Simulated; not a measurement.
## Nudged elastic band, with input and output: C₂H₆OTe (part 1 of 2)

C₂H₆OTe, computed with RKS PBE-D4/def2-SVP.

The run did not end well. It belongs to a series of runs on one base structure; here: band between the two ends.

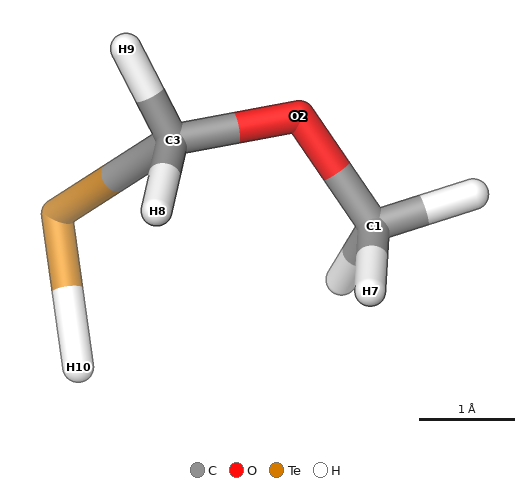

Fig. 1: The starting structure (stick view, seen at a tilt; atoms are numbered from 1 in the order of the input). Bond lengths as drawn: C–H 1.11 to 1.12 Å, C–O 1.38 to 1.41 Å, C–Te 2.26 Å and H–Te 1.68 Å.

### What the run reported

| quantity | value |
| --- | --- |
| outcome | not converged |
| highest image above the start (band not converged) | 1.381 eV |
| highest image above the end | 0.289 eV |
| hardware | 2 threads of Intel Xeon (Sapphire Rapids), 16 GiB of memory available, shared host |
| wall time | 6.4 min (CPU time 12 min) |
| peak memory | 0.16 GiB |

### What went wrong

The run did not converge: “NEB band did not converge after 60 iterations: max|band force component| = 3.51e0 eV/Å (threshold 3.0e-2); raise `neb.max_iterations` in a new run, which can start from the last band evaluated (`neb.initial_path`, with `crystal.atoms` and `neb.final_atoms` set to its first and last images), add images, or start from endpoints closer to local minima …” Its last values aren't those of a finished run.

### Input
```yaml
crystal:
  periodic: [false, false, false]
  atoms:
    - { symbol: C, position_ang: [-0.928248, 0.980323, 0.185433] }
    - { symbol: O, position_ang: [-0.82002, -0.324374, 0.716312] }
    - { symbol: C, position_ang: [0.407439, -0.92068, 0.531844] }
    - { symbol: Te, position_ang: [0.908771, -1.523839, -1.58419] }
    - { symbol: H, position_ang: [-0.806456, 0.969181, -0.923902] }
    - { symbol: H, position_ang: [-1.936793, 1.358532, 0.437208] }
    - { symbol: H, position_ang: [-0.161217, 1.667593, 0.616866] }
    - { symbol: H, position_ang: [1.269169, -0.287069, 0.843639] }
    - { symbol: H, position_ang: [0.417226, -1.879188, 1.082618] }
    - { symbol: H, position_ang: [1.733029, -0.091678, -1.902926] }
basis:
  gaussian: { orbitals: def2-SVP }
hamiltonian:
  xc: pbe
  dispersion: d4
neb:
  order_check: false
  images: 5
  f_tol: 0.03
  max_iterations: 60
  final_atoms:
    - { symbol: C, position_ang: [-0.41332647, 1.36577084, -0.41346568] }
    - { symbol: O, position_ang: [-0.82483653, 0.49477877, 0.62344179] }
    - { symbol: C, position_ang: [0.82480326, -1.578158, 0.60349035] }
    - { symbol: Te, position_ang: [1.21403826, -1.98395954, -1.30305216] }
    - { symbol: H, position_ang: [-1.27327652, 1.80884148, -0.96700632] }
    - { symbol: H, position_ang: [-1.33318524, -0.22730924, 0.20709968] }
    - { symbol: H, position_ang: [0.15872994, 2.19171366, 0.0535705] }
    - { symbol: H, position_ang: [1.45434726, -0.89325286, 1.19536394] }
    - { symbol: H, position_ang: [0.01985972, -2.09011595, 1.16003633] }
    - { symbol: H, position_ang: [0.25574633, 0.86049185, -1.15657642] }
  initial_path:
    images:
      - { positions_ang: [[-0.928248, 0.980323, 0.185433], [-0.82002, -0.324374, 0.716312], [0.407439, -0.92068, 0.531844], [0.908771, -1.523839, -1.58419], [-0.806456, 0.969181, -0.923902], [-1.936793, 1.358532, 0.437208], [-0.161217, 1.667593, 0.616866], [1.269169, -0.287069, 0.843639], [0.417226, -1.879188, 1.082618], [1.733029, -0.091678, -1.902926]] }
      - { positions_ang: [[-0.86208252, 1.0185075, 0.17298462], [-0.8503846, -0.2899392, 0.63497479], [0.38039098, -0.89449205, 0.50693293], [0.89378292, -1.57038969, -1.54615031], [-0.63295718, 1.06794486, -0.90738865], [-1.91738009, 1.10321747, 0.40820566], [-0.1685598, 1.67655697, 0.71921324], [1.2560176, -0.24770673, 0.82922467], [0.38684967, -1.81307674, 1.12957036], [1.59722303, -0.10182138, -1.94466532]] }
      - { positions_ang: [[-0.79591704, 1.05669199, 0.16053625], [-0.8807492, -0.25550441, 0.55363759], [0.35334296, -0.86830409, 0.48202186], [0.87879483, -1.61694037, -1.50811062], [-0.45945836, 1.16670872, -0.89087531], [-1.89796718, 0.84790294, 0.37920332], [-0.17590261, 1.68552093, 0.82156048], [1.2428662, -0.20834446, 0.81481035], [0.35647334, -1.74696548, 1.17652273], [1.46141706, -0.11196476, -1.98640465]] }
      - { positions_ang: [[-0.72975157, 1.09487649, 0.14808787], [-0.91111381, -0.22106961, 0.47230038], [0.32629495, -0.84211614, 0.45711079], [0.86380675, -1.66349106, -1.47007093], [-0.28595955, 1.26547258, -0.87436196], [-1.87855427, 0.59258841, 0.35020098], [-0.18324541, 1.6944849, 0.92390772], [1.2297148, -0.1689822, 0.80039602], [0.326097, -1.68085423, 1.22347509], [1.3256111, -0.12210814, -2.02814397]] }
      - { positions_ang: [[-0.62427653, 1.1851746, -0.03909664], [-0.88235472, 0.01754652, 0.52268085], [0.49246438, -1.08746343, 0.50590397], [0.98055058, -1.77031389, -1.414398], [-0.6150652, 1.44659555, -0.90524341], [-1.69676459, 0.3192892, 0.30250054], [-0.06925363, 1.86022782, 0.63379532], [1.30459229, -0.41040575, 0.93205199], [0.22401791, -1.8172748, 1.20232884], [0.96898951, 0.20542519, -1.73762145]] }
      - { positions_ang: [[-0.5188015, 1.27547272, -0.22628116], [-0.85359562, 0.25616264, 0.57306132], [0.65863382, -1.33281071, 0.55469716], [1.09729442, -1.87713672, -1.35872508], [-0.94417086, 1.62771851, -0.93612487], [-1.51497492, 0.04598998, 0.25480011], [0.04473815, 2.02597074, 0.34368291], [1.37946977, -0.65182931, 1.06370797], [0.12193882, -1.95369538, 1.18118258], [0.61236792, 0.53295852, -1.44709894]] }
      - { positions_ang: [[-0.41332647, 1.36577084, -0.41346568], [-0.82483653, 0.49477877, 0.62344179], [0.82480326, -1.578158, 0.60349035], [1.21403826, -1.98395954, -1.30305216], [-1.27327652, 1.80884148, -0.96700632], [-1.33318524, -0.22730924, 0.20709968], [0.15872994, 2.19171366, 0.0535705], [1.45434726, -0.89325286, 1.19536394], [0.01985972, -2.09011595, 1.16003633], [0.25574633, 0.86049185, -1.15657642]] }
```

Command:
```bash
dft run input.yaml --threads 2 --pin off --max-ram 3072MiB --backend cpu --events-out ev --progress --plain --runs-dir out
```

### Output
```
Engine: dft, x86_64-unknown-linux-gnu
Functional definition: PBE
  parameter kappa = 0.804
  parameter beta = 0.06672455060314922
  exchange = pbe_x(kappa = kappa, mu = beta*pi^2/3)
  correlation = pbe_c(beta = beta)
1127 factors; their error is unknown
mean field evaluation 1: about -11495.3138 eV, gradient 5.3e1 eV
mean field evaluation 2: about -11423.9620 eV, gradient 1.5e2 eV
mean field evaluation 4: about -11502.3968 eV, gradient 1.0e1 eV
mean field evaluation 8: about -11502.6290 eV, gradient 6.7e-2 eV
mean field evaluation 16: about -11502.6042 eV, gradient 6.1e-5 eV
mean field -11502.60423198 eV, -422.7129087801 hartree, gradient 6.1e-5 eV, S^2 0.000000; 0 other end points of the search recorded, 0 dependent functions left out
the calculation of the forces begins
reference -11502.60426364 eV, -422.7129099434 hartree; 25, 25 occupied and 73, 73 virtual orbitals, 1127 factors
1127 factors; their error is unknown
mean field evaluation 32: about -11501.5312 eV, gradient 8.7e-4 eV
mean field -11501.53118468 eV, -422.6734750191 hartree, gradient 2.0e-5 eV, S^2 0.000000; 1 other end points of the search recorded, 0 dependent functions left out
[... from here on the field's lines of each further geometry are left out, up to the last ...]
NEB iter   1: max|band force component| = 2.096e1 eV/Å  barrier→ = 6.9350 eV  barrier← = 5.8438 eV  Δτ_max = 0.2000 Å  (219 SCF iters)
NEB iter   2: max|band force component| = 3.483e0 eV/Å  barrier→ = 4.7164 eV  barrier← = 3.6252 eV  Δτ_max = 0.2000 Å  (169 SCF iters)
NEB iter   3: max|band force component| = 2.355e0 eV/Å  barrier→ = 4.3632 eV  barrier← = 3.2720 eV  Δτ_max = 0.1989 Å  (176 SCF iters)
NEB iter   4: max|band force component| = 2.320e0 eV/Å  barrier→ = 4.0373 eV  barrier← = 2.9461 eV  Δτ_max = 0.1928 Å  (157 SCF iters)
NEB iter   5: max|band force component| = 2.053e0 eV/Å  barrier→ = 3.7351 eV  barrier← = 2.6440 eV  Δτ_max = 0.2000 Å  (164 SCF iters)
NEB iter   6: max|band force component| = 2.098e0 eV/Å  barrier→ = 3.5280 eV  barrier← = 2.4368 eV  Δτ_max = 0.1008 Å  (156 SCF iters)
NEB iter   7: max|band force component| = 1.669e0 eV/Å  barrier→ = 3.8400 eV  barrier← = 2.7488 eV  Δτ_max = 0.1008 Å  (153 SCF iters)
NEB iter   8: max|band force component| = 5.161e-1 eV/Å  barrier→ = 3.7386 eV  barrier← = 2.6474 eV  Δτ_max = 0.1958 Å  (150 SCF iters)
NEB iter   9: max|band force component| = 1.096e0 eV/Å  barrier→ = 3.2708 eV  barrier← = 2.1796 eV  Δτ_max = 0.0999 Å  (152 SCF iters)
NEB iter  10: max|band force component| = 1.289e0 eV/Å  barrier→ = 3.1642 eV  barrier← = 2.0730 eV  Δτ_max = 0.1003 Å  (148 SCF iters)
NEB iter  11: max|band force component| = 1.267e0 eV/Å  barrier→ = 2.9673 eV  barrier← = 1.8761 eV  Δτ_max = 0.0984 Å  (150 SCF iters)
NEB iter  12: max|band force component| = 1.245e0 eV/Å  barrier→ = 2.9740 eV  barrier← = 1.8828 eV  Δτ_max = 0.1977 Å  (149 SCF iters)
NEB iter  13: max|band force component| = 1.677e0 eV/Å  barrier→ = 2.5756 eV  barrier← = 1.4844 eV  Δτ_max = 0.0976 Å  (159 SCF iters)
NEB iter  14: max|band force component| = 1.914e0 eV/Å  barrier→ = 2.3949 eV  barrier← = 1.3037 eV  Δτ_max = 0.1994 Å  (148 SCF iters)
NEB iter  15: max|band force component| = 2.677e0 eV/Å  barrier→ = 1.8592 eV  barrier← = 0.7680 eV  Δτ_max = 0.1010 Å  (161 SCF iters)
NEB iter  16: max|band force component| = 6.286e-1 eV/Å  barrier→ = 2.0053 eV  barrier← = 0.9141 eV  Δτ_max = 0.1974 Å  (149 SCF iters)
NEB iter  17: max|band force component| = 5.594e-1 eV/Å  barrier→ = 1.6003 eV  barrier← = 0.5091 eV  Δτ_max = 0.1959 Å  (146 SCF iters)
NEB iter  18: max|band force component| = 4.381e0 eV/Å  barrier→ = 1.7558 eV  barrier← = 0.6646 eV  Δτ_max = 0.1028 Å  (161 SCF iters)
NEB iter  19: max|band force component| = 6.738e-1 eV/Å  barrier→ = 1.3064 eV  barrier← = 0.2152 eV  Δτ_max = 0.1997 Å  (154 SCF iters)
NEB iter  20: max|band force component| = 6.553e-1 eV/Å  barrier→ = 1.2693 eV  barrier← = 0.1782 eV  Δτ_max = 0.1957 Å  (155 SCF iters)
NEB iter  21: max|band force component| = 7.569e-1 eV/Å  barrier→ = 1.3313 eV  barrier← = 0.2401 eV  Δτ_max = 0.0993 Å  (152 SCF iters)
NEB iter  22: max|band force component| = 9.674e-1 eV/Å  barrier→ = 1.3079 eV  barrier← = 0.2167 eV  Δτ_max = 0.0494 Å  (150 SCF iters)
NEB iter  23: max|band force component| = 4.291e-1 eV/Å  barrier→ = 1.2635 eV  barrier← = 0.1723 eV  CI = image 4  Δτ_max = 0.0978 Å  (148 SCF iters)
NEB iter  24: max|band force component| = 1.499e0 eV/Å  barrier→ = 1.3338 eV  barrier← = 0.2426 eV  CI = image 5  Δτ_max = 0.0489 Å  (149 SCF iters)
NEB iter  25: max|band force component| = 1.249e0 eV/Å  barrier→ = 1.2608 eV  barrier← = 0.1696 eV  CI = image 4  Δτ_max = 0.0987 Å  (150 SCF iters)
NEB iter  26: max|band force component| = 7.532e-1 eV/Å  barrier→ = 1.2829 eV  barrier← = 0.1917 eV  CI = image 4  Δτ_max = 0.1981 Å  (148 SCF iters)
NEB iter  27: max|band force component| = 9.014e-1 eV/Å  barrier→ = 1.3282 eV  barrier← = 0.2370 eV  CI = image 4  Δτ_max = 0.2000 Å  (159 SCF iters)
NEB iter  28: max|band force component| = 6.718e-1 eV/Å  barrier→ = 1.2902 eV  barrier← = 0.1990 eV  CI = image 4  Δτ_max = 0.1992 Å  (154 SCF iters)
NEB iter  29: max|band force component| = 1.705e0 eV/Å  barrier→ = 1.5300 eV  barrier← = 0.4388 eV  CI = image 5  Δτ_max = 0.1002 Å  (165 SCF iters)
NEB iter  30: max|band force component| = 1.353e0 eV/Å  barrier→ = 1.4481 eV  barrier← = 0.3569 eV  CI = image 4  Δτ_max = 0.1980 Å  (148 SCF iters)
NEB iter  31: max|band force component| = 6.108e-1 eV/Å  barrier→ = 1.3670 eV  barrier← = 0.2759 eV  CI = image 4  Δτ_max = 0.2000 Å  (164 SCF iters)
NEB iter  32: max|band force component| = 1.042e0 eV/Å  barrier→ = 1.4217 eV  barrier← = 0.3305 eV  CI = image 4  Δτ_max = 0.1000 Å  (159 SCF iters)
NEB iter  33: max|band force component| = 9.098e-1 eV/Å  barrier→ = 1.3600 eV  barrier← = 0.2688 eV  CI = image 4  Δτ_max = 0.0993 Å  (147 SCF iters)
NEB iter  34: max|band force component| = 5.869e-1 eV/Å  barrier→ = 1.3041 eV  barrier← = 0.2130 eV  CI = image 4  Δτ_max = 0.1001 Å  (149 SCF iters)
NEB iter  35: max|band force component| = 2.396e0 eV/Å  barrier→ = 1.3728 eV  barrier← = 0.2816 eV  CI = image 5  Δτ_max = 0.0501 Å  (156 SCF iters)
NEB iter  36: max|band force component| = 9.675e-1 eV/Å  barrier→ = 1.3093 eV  barrier← = 0.2181 eV  CI = image 4  Δτ_max = 0.1018 Å  (148 SCF iters)
NEB iter  37: max|band force component| = 5.443e-1 eV/Å  barrier→ = 1.2812 eV  barrier← = 0.1900 eV  CI = image 4  Δτ_max = 0.1992 Å  (147 SCF iters)
NEB iter  38: max|band force component| = 4.348e-1 eV/Å  barrier→ = 1.3055 eV  barrier← = 0.2143 eV  CI = image 4  Δτ_max = 0.1979 Å  (147 SCF iters)
NEB iter  39: max|band force component| = 3.484e-1 eV/Å  barrier→ = 1.2390 eV  barrier← = 0.1478 eV  CI = image 4  Δτ_max = 0.1621 Å  (156 SCF iters)
NEB iter  40: max|band force component| = 7.792e-1 eV/Å  barrier→ = 1.2792 eV  barrier← = 0.1880 eV  CI = image 4  Δτ_max = 0.0820 Å  (150 SCF iters)
NEB iter  41: max|band force component| = 3.796e0 eV/Å  barrier→ = 1.2619 eV  barrier← = 0.1707 eV  CI = image 5  Δτ_max = 0.0408 Å  (149 SCF iters)
NEB iter  42: max|band force component| = 7.068e-1 eV/Å  barrier→ = 1.2968 eV  barrier← = 0.2056 eV  CI = image 4  Δτ_max = 0.0815 Å  (150 SCF iters)
NEB iter  43: max|band force component| = 5.322e-1 eV/Å  barrier→ = 1.2747 eV  barrier← = 0.1835 eV  CI = image 4  Δτ_max = 0.1629 Å  (142 SCF iters)
NEB iter  44: max|band force component| = 4.821e0 eV/Å  barrier→ = 1.3442 eV  barrier← = 0.2530 eV  CI = image 5  Δτ_max = 0.0819 Å  (156 SCF iters)
NEB iter  45: max|band force component| = 9.148e-1 eV/Å  barrier→ = 1.3574 eV  barrier← = 0.2662 eV  CI = image 4  Δτ_max = 0.1625 Å  (148 SCF iters)
NEB iter  46: max|band force component| = 5.226e0 eV/Å  barrier→ = 1.3246 eV  barrier← = 0.2335 eV  CI = image 5  Δτ_max = 0.0820 Å  (157 SCF iters)
NEB iter  47: max|band force component| = 9.901e-1 eV/Å  barrier→ = 1.3662 eV  barrier← = 0.2750 eV  CI = image 4  Δτ_max = 0.1637 Å  (150 SCF iters)
NEB iter  48: max|band force component| = 7.999e-1 eV/Å  barrier→ = 1.2602 eV  barrier← = 0.1691 eV  CI = image 4  Δτ_max = 0.2000 Å  (139 SCF iters)
NEB iter  49: max|band force component| = 3.400e0 eV/Å  barrier→ = 1.3251 eV  barrier← = 0.2340 eV  CI = image 5  Δτ_max = 0.1005 Å  (146 SCF iters)
NEB iter  50: max|band force component| = 1.177e0 eV/Å  barrier→ = 1.4564 eV  barrier← = 0.3652 eV  CI = image 4  Δτ_max = 0.2000 Å  (149 SCF iters)
NEB iter  51: max|band force component| = 7.217e-1 eV/Å  barrier→ = 1.2490 eV  barrier← = 0.1578 eV  CI = image 4  Δτ_max = 0.1950 Å  (147 SCF iters)
NEB iter  52: max|band force component| = 4.047e0 eV/Å  barrier→ = 1.9796 eV  barrier← = 0.8884 eV  CI = image 5  Δτ_max = 0.0974 Å  (147 SCF iters)
NEB iter  53: max|band force component| = 3.493e0 eV/Å  barrier→ = 1.3989 eV  barrier← = 0.3077 eV  CI = image 5  Δτ_max = 0.1948 Å  (149 SCF iters)
NEB iter  54: max|band force component| = 1.463e0 eV/Å  barrier→ = 1.6688 eV  barrier← = 0.5776 eV  CI = image 4  Δτ_max = 0.2000 Å  (156 SCF iters)
NEB iter  55: max|band force component| = 1.455e0 eV/Å  barrier→ = 1.5429 eV  barrier← = 0.4517 eV  CI = image 4  Δτ_max = 0.1997 Å  (147 SCF iters)
NEB iter  56: max|band force component| = 1.267e0 eV/Å  barrier→ = 1.4612 eV  barrier← = 0.3700 eV  CI = image 4  Δτ_max = 0.1984 Å  (149 SCF iters)
NEB iter  57: max|band force component| = 4.364e0 eV/Å  barrier→ = 1.4942 eV  barrier← = 0.4031 eV  CI = image 5  Δτ_max = 0.1006 Å  (152 SCF iters)
NEB iter  58: max|band force component| = 1.330e0 eV/Å  barrier→ = 1.5306 eV  barrier← = 0.4394 eV  CI = image 4  Δτ_max = 0.1976 Å  (149 SCF iters)
```
